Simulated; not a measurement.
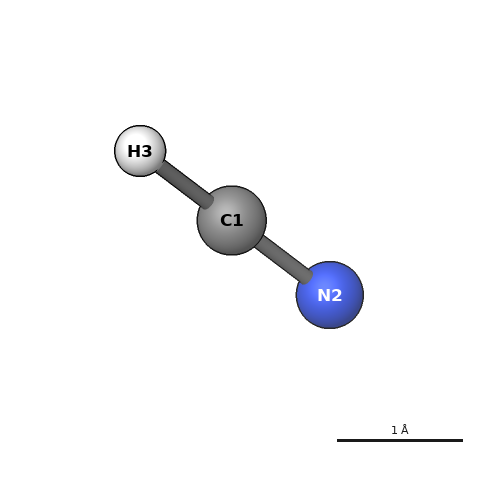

Atoms carry their numbers in the input. Computed geometry: PBE0-D4/def2-TZVP optimisation. No frequency run is at hand to confirm it as a minimum.

What are the angles N2–C1–H3?

```tsv
angle	degrees
N2–C1–H3	180.0
```

Cost: the PBE0-D4/def2-TZVP relaxation behind this (3 atoms in its input) needed 1.2 s of wall time on 4 threads of Arm Neoverse V1. The host was shared with other jobs. The program was a development build.
